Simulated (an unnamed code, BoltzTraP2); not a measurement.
# MgPbO2 (invented, CuAu-ordered zincblende type): deformation potentials from strained cells

What does a small strain do to the gap and valleys of MgPbO2 (invented, CuAu-ordered zincblende type)? The cell was relaxed beforehand at this level; its volume lies 20.3 % over that of the starting entry.

Main program and level: unnamed code; DFT PBE, scalar-relativistic, plane waves, PAW.

## (1) Starting point

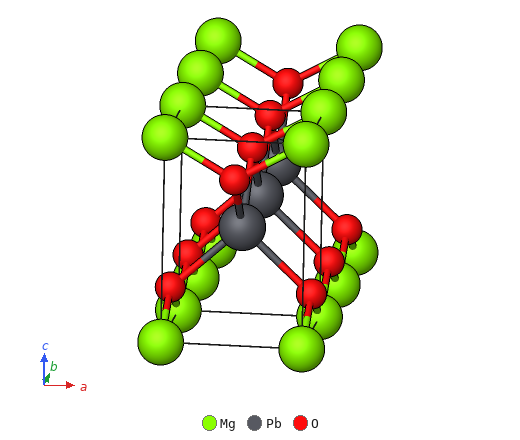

The starting structure, seen slightly off an axis (magnesium green, lead dark grey, oxygen red). 1×3×1 cells are drawn. Some periodic images of atoms are drawn too.

## (2) Tight relaxation

The runs that follow take small differences, which need a base closer to rest than an ordinary relaxation gives.

input.yaml

```yaml
crystal:
  lattice:
    - [3.5673022633, 0.0, 0.0]
    - [0.0, 3.5673022633, 0.0]
    - [0.0, 0.0, 5.2748383535]
  atoms:
    - { symbol: Mg, position: [0.0, 0.0, 0.0] }
    - { symbol: Pb, position: [0.5, 0.5, 0.5] }
    - { symbol: O, position: [0.0, 0.5, 0.1903617488] }
    - { symbol: O, position: [0.5, 0.0, 0.8096382512] }
kpoints:
  mp_grid: { grid: [8, 8, 6] }
hamiltonian:
  xc: pbe
scf:
  occupations: { method: fixed }
output:
  forces: true
  stress: true
  eigenvalues: true
relax:
  adjacent_minimum: "off"
  f_tol: 0.001
  max_steps: 60
  cell: { stress_tol: 0.01 }
```

Started as:

```
$ dft run input.yaml --threads 2 --pin off --max-ram 5120MiB --backend cpu --events-out ev --progress --plain --runs-dir out
```

Numbers of over 12 decimals in the logs are rounded to 6 here.

The log of the run:

```text
Engine: dft, aarch64-unknown-linux-gnu
Pseudopotentials: kind: paw
Pseudopotential: Mg, paw, valence charge 10, recommended cutoff 420 eV (normal), Mg.paw
Pseudopotential: Pb, paw, valence charge 14, recommended cutoff 420 eV (normal), Pb.paw
Pseudopotential: O, paw, valence charge 6, recommended cutoff 420 eV (normal), O.paw
Functional definition: PBE
  parameter kappa = 0.804
[...]
F+E_penalty+E_count = -14966.66769053 eV   max|allowed force component| = 8.869e-4 eV/Å   (the final SCF, on the basis selected at the relaxed cell)
  cell:  # Å, volume = 67.1257 Å³
    - [3.5673022633, 0.0, 0.0]
    - [0.0, 3.5673022633, 0.0]
    - [0.0, 0.0, 5.2748383535]
  atoms:
    - { symbol: Mg, position: [0.0, 0.0, 0.0] }
    - { symbol: Pb, position: [0.5, 0.5, 0.5] }
    - { symbol: O, position: [0.0, 0.5, 0.190362] }
    - { symbol: O, position: [0.5, 0.0, 0.8096382512] }
[key lines of the parts left out:]
SCF converged after 6 iterations
Free energy (F): -14966.667691 eV
Fermi energy:    7.814122 eV
P = ⅓ Tr σ = -0.0046 GPa (-0.046 kbar)
```

Run time: 9.3 s. Hardware: 2 threads of Arm Neoverse V2, shared host; peak memory 0.4 GiB; 18 s of CPU time.

Little changed from the start: no atom moved by 0.005 Å and no cell edge by 0.1 %.

This step gave:

| Property | Result |
| --- | --- |
| free energy | -14966.6677 eV |
| pressure | -0.004566 GPa |
| energy per atom | -3741.6669 eV |
| volume per atom | 16.78 Å³ |
| VBM k | -0.5, -0.5, -0.5 |
| CBM k | 0, 0, -0.5 |
| gap on the ground-state mesh | 0.8259 eV |
| direct gap on the ground-state mesh | 1.634 eV |

## (3) Effective masses

The curvature is taken from levels at small steps around each extremum, in 13 directions and at two step lengths.

input.yaml, the sections that differ from step 2:

```yaml
scf:
  occupations: { method: gaussian, width: 0.01 }
  n_extra_bands: 10
output:
  eigenvalues: true
  eigenstates:
    kpoints:
      - [0.0, 0.0, -0.5]
      - [0.00454203, 0.0, -0.5]
      - [0.0, 0.00454203, -0.5]
      - [0.0, 0.0, -0.493283867]
      - [0.0032117, 0.0032117, -0.5]
      - [0.0032117, -0.0032117, -0.5]
      - [0.0032117, 0.0, -0.495250977]
      - [0.0032117, 0.0, -0.504749023]
      [... 257 more points cut here ...]
checkpoint:
  read: start.run
  write: ck
  compress: false
  write_wavefunctions: false
  write_every: 100000
# crystal, kpoints, hamiltonian: as in step 2
# relax: removed
```

The log of the run:

```text
Warning: checkpoint.read: basis.xc_grid differs: saved 2, current 1 (points along each axis for each point of the dense box; where the key is left out runs that use forces, runs that use the stress, dielectric runs by a finite field, finite-displacement phonons, runs of phonons.displacement_patterns under a GGA or a meta-GGA, phonons by method: dfpt, dielectric runs by the response, runs on support functions, runs on [...]
[...]
--- Band table (eV; the first three rows and the last of 60) ---
  k-point 0: bands = [... 14 lower, 4.7776, 5.1971, 5.6153, 5.6153, 10.0913, 12.6250, 13.6076, 13.6076, ... 6 higher]
  k-point 1: bands = [... 14 lower, 4.5419, 5.5487, 5.5487, 5.6747, 9.8256, 12.7674, 13.5977, 13.5977, ... 6 higher]
  k-point 2: bands = [... 14 lower, 4.6881, 5.3834, 5.3834, 6.4718, 9.1517, 13.1166, 13.5785, 13.5785, ... 6 higher]
  k-point 59: bands = [... 14 lower, 3.9498, 3.9498, 4.4138, 7.8141, 9.9424, 9.9424, 13.3297, 14.6371, ... 6 higher]
[key lines of the parts left out:]
SCF converged after 2 iterations
Free energy (F): -14966.667699 eV
Fermi energy:    8.227068 eV
```

Elapsed: 24 s, on 2 threads; peak memory 0.46 GiB; 47 s of CPU time.

Numbers from this step:

```yaml
gap: 0.8259 eV
least_direct_gap_at_the_extrema: 1.634 eV
```

Principal masses from central differences at 0.008 and 0.03 1/Å; none where several bands meet, where no mass tensor could be fitted or where the gap at the point is too small for a parabola. Band extrema:

| band | point | k1 | k2 | k3 | valleys in the zone | degeneracy | E - E_VBM (eV) | direct gap there (eV) | m1 (m_e) | m2 (m_e) | m3 (m_e) | DOS mass of one valley (m_e) | conductivity mass (m_e) | non-parabolicity (1/eV) |
| --- | --- | --- | --- | --- | --- | --- | --- | --- | --- | --- | --- | --- | --- | --- |
| conduction | Z | 0 | 0 | -0.5 | 1 | 1 | 0.8259 | 1.634 | 0.206 | 0.33 | 0.33 | 0.282 | 0.275 | - |
| conduction | M | -0.5 | -0.5 | 0 | 1 | 2 | 0.8809 | 1.764 | - | - | - | - | - | - |
| conduction | R | 0 | -0.5 | -0.5 | 2 | 1 | 1.146 | 2.759 | 0.584 | 1.1 | 14.5 | 2.1 | 1.11 | - |
| valence | A | -0.5 | -0.5 | -0.5 | 1 | 1 | 0 | 2.128 | 0.786 | 1 | 1 | 0.924 | 0.918 | - |
| valence | X | 0 | -0.5 | 0 | 2 | 1 | -0.4946 | 1.667 | - | - | - | - | - | - |

The refined gap is 0.826 eV, within a few meV of the value on the ground-state mesh. Spin–orbit coupling is left out, and with these heavy atoms it can move the edges and change the masses.

## (4) Strained cell: uniform, +0.5 %

Uniform scaling of the cell gives the volume potentials and the stiffness against it.

The cell differs from the one that the last finished run ended in (a 3.567 → 3.585 Å, b 3.567 → 3.585 Å, c 5.275 → 5.301 Å).

input.yaml

```yaml
crystal:
  lattice:
    - [3.5851387746, 0.0, 0.0]
    - [0.0, 3.5851387746, 0.0]
    - [0.0, 0.0, 5.3012125453]
  atoms:
    - { symbol: Mg, position: [0.0, 0.0, 0.0] }
    - { symbol: Pb, position: [0.5, 0.5, 0.5] }
    - { symbol: O, position: [0.0, 0.5, 0.1903617488] }
    - { symbol: O, position: [0.5, 0.0, 0.8096382512] }
kpoints:
  mp_grid: { grid: [6, 6, 4] }
hamiltonian:
  xc: pbe
scf:
  occupations: { method: gaussian, width: 0.01 }
  n_extra_bands: 8
output:
  forces: true
  stress: true
  eigenvalues: true
  eigenstates:
    kpoints:
      - [0.0, 0.0, 0.5]
      - [0.5, 0.5, 0.0]
      - [0.0, 0.5, 0.5]
      - [0.5, 0.0, 0.5]
      - [0.5, 0.5, 0.5]
  write_potential: true
  volumetric_format: npy
relax:
  adjacent_minimum: "off"
  f_tol: 0.002
  max_steps: 30
```

The log of the run:

```text
[...]
k-point 29: bands = [... 14 lower, 3.8277, 3.8277, 4.2792, 7.6022, 9.7475, 9.7475, 13.1413, 14.4031, ... 4 higher]
--- Relaxed structure (3 steps of the walk, 3 accepted, 0 SCFs on fresh bases) ---
  F+E_penalty+E_count = -14966.66338121 eV   max|allowed force component| = 2.123e-5 eV/Å
  atoms:
    - { symbol: Mg, position: [0, 0, 0] }
    - { symbol: Pb, position: [0.5, 0.5, 0.500000] }
    - { symbol: O, position: [0, 0.5, 0.190870] }
    - { symbol: O, position: [0.5, 0, 0.809130] }
[key lines of the parts left out:]
SCF converged after 5 iterations
Free energy (F): -14966.663381 eV
Fermi energy:    8.020680 eV
P = ⅓ Tr σ = -1.1920 GPa (-11.920 kbar)
```

The job ended after 7.8 s (2 threads; peak memory 0.37 GiB).

No atom moved by 0.005 Å in the relaxation.

A gap read on the k-mesh alone can miss the band edges.

From the run's Fermi level; bands 1 to 18 are filled. Levels at the listed points:

| k1 | k2 | k3 | band 16 (eV) | band 17 (eV) | band 18 (eV) | band 19 (eV) | band 20 (eV) | band 21 (eV) |
| --- | --- | --- | --- | --- | --- | --- | --- | --- |
| 0 | 0 | 0.5 | -2.898 | -2.898 | -1.2 | 0.4184 | 5.089 | 5.297 |
| 0.5 | 0.5 | 0 | -3.69 | -3.566 | -1.285 | 0.5026 | 0.5026 | 5.202 |
| 0 | 0.5 | 0.5 | -3.165 | -2.737 | -2.002 | 0.7583 | 3.87 | 5.243 |
| 0.5 | 0 | 0.5 | -3.165 | -2.737 | -2.002 | 0.7583 | 3.87 | 5.243 |
| 0.5 | 0.5 | 0.5 | -4.193 | -3.741 | -0.4184 | 1.727 | 1.727 | 5.121 |

The pressure is -1.19 GPa.

## (5) Strained cell: uniform, -0.5 %

The same strain reversed: the difference of the two runs gives the linear term.

The cell differs from the one that the last finished run ended in (a 3.585 → 3.549 Å, b 3.585 → 3.549 Å, c 5.301 → 5.248 Å).

input.yaml, as its differences from that of step 4:

```diff
@@ -2,5 +2,5 @@
   lattice:
-    - [3.5851387746, 0.0, 0.0]
-    - [0.0, 3.5851387746, 0.0]
-    - [0.0, 0.0, 5.3012125453]
+    - [3.549465752, 0.0, 0.0]
+    - [0.0, 3.549465752, 0.0]
+    - [0.0, 0.0, 5.2484641617]
   atoms:
```

The log of the run:

```text
[...]
Crystal: 4 atoms, lattice volume = 66.124 Å³
Basis set: ecut = 420 eV, 1277 PW (Γ), exchange–correlation on 48×48×72 points (8 copies of the dense FFT grid, shifted against one another)
Bands: 26, of which v1, the nominal top of the filled ones, is band 18 counted from 1 (17 counted from 0)
Symmetry: 8 space group operations
[...]
k-point 29: bands = [... 14 lower, 4.0753, 4.0753, 4.5531, 8.0324, 10.1413, 10.1413, 13.5218, 14.8758, ... 4 higher]
--- Relaxed structure (3 steps of the walk, 3 accepted, 0 SCFs on fresh bases) ---
  F+E_penalty+E_count = -14966.66320461 eV   max|allowed force component| = 2.085e-5 eV/Å
  atoms:
    - { symbol: Mg, position: [0, 0.0, 0.0] }
    - { symbol: Pb, position: [0.5, 0.5, 0.5] }
    - { symbol: O, position: [0, 0.5, 0.189827] }
    - { symbol: O, position: [0.5, 0.0, 0.810173] }
[key lines of the parts left out:]
SCF converged after 5 iterations
Free energy (F): -14966.663205 eV
Fermi energy:    8.439041 eV
P = ⅓ Tr σ = 1.2749 GPa (12.749 kbar)
```

It took 7.7 s on 2 threads; peak memory 0.38 GiB.

No atom moved by 0.005 Å in the relaxation.

From the run's Fermi level; bands 1 to 18 are filled. Levels at the listed points:

| k1 | k2 | k3 | band 16 (eV) | band 17 (eV) | band 18 (eV) | band 19 (eV) | band 20 (eV) | band 21 (eV) |
| --- | --- | --- | --- | --- | --- | --- | --- | --- |
| 0 | 0 | 0.5 | -3.026 | -3.026 | -1.242 | 0.4067 | 5.145 | 5.387 |
| 0.5 | 0.5 | 0 | -3.84 | -3.712 | -1.308 | 0.4311 | 0.4311 | 5.157 |
| 0 | 0.5 | 0.5 | -3.3 | -2.861 | -2.05 | 0.7053 | 3.919 | 5.328 |
| 0.5 | 0 | 0.5 | -3.3 | -2.861 | -2.05 | 0.7053 | 3.919 | 5.328 |
| 0.5 | 0.5 | 0.5 | -4.364 | -3.886 | -0.4067 | 1.702 | 1.702 | 5.083 |

The pressure is 1.27 GPa.

## (6) Strained cell: along x, +0.5 %

A stretch along x gives the potentials and stresses for that axis.

The cell differs from the one that the last finished run ended in (a 3.549 → 3.585 Å, b 3.549 → 3.567 Å, c 5.248 → 5.275 Å).

input.yaml, as its differences from that of step 5:

```diff
@@ -2,5 +2,5 @@
   lattice:
-    - [3.549465752, 0.0, 0.0]
-    - [0.0, 3.549465752, 0.0]
-    - [0.0, 0.0, 5.2484641617]
+    - [3.5851387746, 0.0, 0.0]
+    - [0.0, 3.5673022633, 0.0]
+    - [0.0, 0.0, 5.2748383535]
   atoms:
```

The log of the run:

```text
[...]
Crystal: 4 atoms, lattice volume = 67.461 Å³
Basis set: ecut = 420 eV, 1293 PW (Γ), exchange–correlation on 48×48×72 points (8 copies of the dense FFT grid, shifted against one another)
Bands: 26, of which v1, the nominal top of the filled ones, is band 18 counted from 1 (17 counted from 0)
Symmetry: 4 space group operations
[...]
k-point 47: bands = [... 14 lower, 3.9040, 3.9138, 4.3703, 7.7476, 9.8691, 9.9064, 13.2603, 14.5638, ... 4 higher]
--- Relaxed structure (4 steps of the walk, 4 accepted, 0 SCFs on fresh bases) ---
  F+E_penalty+E_count = -14966.66657080 eV   max|allowed force component| = 6.507e-4 eV/Å
  atoms:
    - { symbol: Mg, position: [0.0, 0.0, -0.000133503] }
    - { symbol: Pb, position: [0.5, 0.5, 0.499572] }
    - { symbol: O, position: [0.0, 0.5, 0.190667] }
    - { symbol: O, position: [0.5, 0.0, 0.809894] }
[key lines of the parts left out:]
SCF converged after 5 iterations
Free energy (F): -14966.666571 eV
Fermi energy:    8.160585 eV
P = ⅓ Tr σ = -0.3988 GPa (-3.988 kbar)
```

Run time: 16 s. Hardware: 2 threads; peak memory 0.4 GiB.

Hardly anything moved in the relaxation; the energy changed by under 0.2 meV an atom.

From the run's Fermi level; bands 1 to 18 are filled. Levels at the listed points:

| k1 | k2 | k3 | band 16 (eV) | band 17 (eV) | band 18 (eV) | band 19 (eV) | band 20 (eV) | band 21 (eV) |
| --- | --- | --- | --- | --- | --- | --- | --- | --- |
| 0 | 0 | 0.5 | -2.96 | -2.933 | -1.212 | 0.413 | 5.103 | 5.277 |
| 0.5 | 0.5 | 0 | -3.738 | -3.614 | -1.29 | 0.4624 | 0.4956 | 5.182 |
| 0 | 0.5 | 0.5 | -3.221 | -2.794 | -2.023 | 0.7464 | 3.886 | 5.263 |
| 0.5 | 0 | 0.5 | -3.21 | -2.775 | -2.013 | 0.7539 | 3.873 | 5.266 |
| 0.5 | 0.5 | 0.5 | -4.247 | -3.79 | -0.413 | 1.708 | 1.746 | 5.1 |

## (7) Strained cell: along x, -0.5 %

The opposite sign, so that central differences cancel the even orders.

The cell differs from the one that the last finished run ended in (a 3.585 → 3.549 Å).

input.yaml, as its differences from that of step 6:

```diff
@@ -2,3 +2,3 @@
   lattice:
-    - [3.5851387746, 0.0, 0.0]
+    - [3.549465752, 0.0, 0.0]
     - [0.0, 3.5673022633, 0.0]
```

The log of the run:

```text
[...]
Crystal: 4 atoms, lattice volume = 66.790 Å³
Basis set: ecut = 420 eV, 1293 PW (Γ), exchange–correlation on 48×48×72 points (8 copies of the dense FFT grid, shifted against one another)
Bands: 26, of which v1, the nominal top of the filled ones, is band 18 counted from 1 (17 counted from 0)
Symmetry: 4 space group operations
[...]
--- Relaxed structure (4 steps of the walk, 4 accepted, 0 SCFs on fresh bases) ---
  F+E_penalty+E_count = -14966.66658771 eV   max|allowed force component| = 6.772e-4 eV/Å
  atoms:
    - { symbol: Mg, position: [0, 0, 0.000163911] }
    - { symbol: Pb, position: [0.500000, 0.500000, 0.500459] }
    - { symbol: O, position: [0, 0.500000, 0.190016] }
    - { symbol: O, position: [0.500000, 0, 0.809362] }
[key lines of the parts left out:]
SCF converged after 5 iterations
Free energy (F): -14966.666588 eV
Fermi energy:    8.295194 eV
P = ⅓ Tr σ = 0.4094 GPa (4.094 kbar)
```

Wall time 16 s (2 threads); peak memory 0.4 GiB.

No atom moved by 0.005 Å in the relaxation.

From the run's Fermi level; bands 1 to 18 are filled. Levels at the listed points:

| k1 | k2 | k3 | band 16 (eV) | band 17 (eV) | band 18 (eV) | band 19 (eV) | band 20 (eV) | band 21 (eV) |
| --- | --- | --- | --- | --- | --- | --- | --- | --- |
| 0 | 0 | 0.5 | -2.991 | -2.962 | -1.229 | 0.4126 | 5.13 | 5.324 |
| 0.5 | 0.5 | 0 | -3.789 | -3.663 | -1.302 | 0.4383 | 0.4739 | 5.178 |
| 0 | 0.5 | 0.5 | -3.241 | -2.802 | -2.029 | 0.7187 | 3.905 | 5.309 |
| 0.5 | 0 | 0.5 | -3.254 | -2.822 | -2.039 | 0.7105 | 3.917 | 5.306 |
| 0.5 | 0.5 | 0.5 | -4.298 | -3.836 | -0.4126 | 1.683 | 1.723 | 5.105 |

## (8) Strained cell: along z, +0.5 %

A stretch along z gives the potentials and stresses for that axis.

The cell differs from the one that the last finished run ended in (a 3.549 → 3.567 Å, c 5.275 → 5.301 Å).

input.yaml, as its differences from that of step 7:

```diff
@@ -2,5 +2,5 @@
   lattice:
-    - [3.549465752, 0.0, 0.0]
+    - [3.5673022633, 0.0, 0.0]
     - [0.0, 3.5673022633, 0.0]
-    - [0.0, 0.0, 5.2748383535]
+    - [0.0, 0.0, 5.3012125453]
   atoms:
```

The log of the run:

```text
[...]
Crystal: 4 atoms, lattice volume = 67.461 Å³
Basis set: ecut = 420 eV, 1293 PW (Γ), exchange–correlation on 48×48×72 points (8 copies of the dense FFT grid, shifted against one another)
Bands: 26, of which v1, the nominal top of the filled ones, is band 18 counted from 1 (17 counted from 0)
Symmetry: 8 space group operations
[...]
k-point 29: bands = [... 14 lower, 3.9099, 3.9099, 4.3671, 7.7347, 9.8560, 9.8560, 13.2788, 14.5312, ... 4 higher]
--- Relaxed structure (3 steps of the walk, 3 accepted, 0 SCFs on fresh bases) ---
  F+E_penalty+E_count = -14966.66669687 eV   max|allowed force component| = 2.124e-5 eV/Å
  atoms:
    - { symbol: Mg, position: [0, 0.0, 0.0] }
    - { symbol: Pb, position: [0.5, 0.5, 0.5] }
    - { symbol: O, position: [0, 0.5, 0.190796] }
    - { symbol: O, position: [0.5, 0.0, 0.809204] }
[key lines of the parts left out:]
SCF converged after 5 iterations
Free energy (F): -14966.666697 eV
Fermi energy:    8.153217 eV
P = ⅓ Tr σ = -0.4207 GPa (-4.207 kbar)
```

The job ended after 7.7 s (2 threads; peak memory 0.37 GiB; 15 s of CPU time).

From the run's Fermi level; bands 1 to 18 are filled. Levels at the listed points:

| k1 | k2 | k3 | band 16 (eV) | band 17 (eV) | band 18 (eV) | band 19 (eV) | band 20 (eV) | band 21 (eV) |
| --- | --- | --- | --- | --- | --- | --- | --- | --- |
| 0 | 0 | 0.5 | -2.928 | -2.928 | -1.216 | 0.4185 | 5.116 | 5.344 |
| 0.5 | 0.5 | 0 | -3.74 | -3.614 | -1.296 | 0.4802 | 0.4802 | 5.198 |
| 0 | 0.5 | 0.5 | -3.196 | -2.764 | -2.019 | 0.723 | 3.902 | 5.287 |
| 0.5 | 0 | 0.5 | -3.196 | -2.764 | -2.019 | 0.723 | 3.902 | 5.287 |
| 0.5 | 0.5 | 0.5 | -4.243 | -3.786 | -0.4185 | 1.703 | 1.703 | 5.126 |

[end of part 1 of 2]

[Launcher and loader lines and one remark on files are left out of these logs.]

[Logs are printed without paths, hosts, clocks, repeated set-up lines and the standing remarks that a program may print on its own settings, such as how far it seeks lower states.]

[Hosts, paths, dates, database ids (printed as entryN), source tags and the programs' standing remarks are cut or masked in the printed files.]
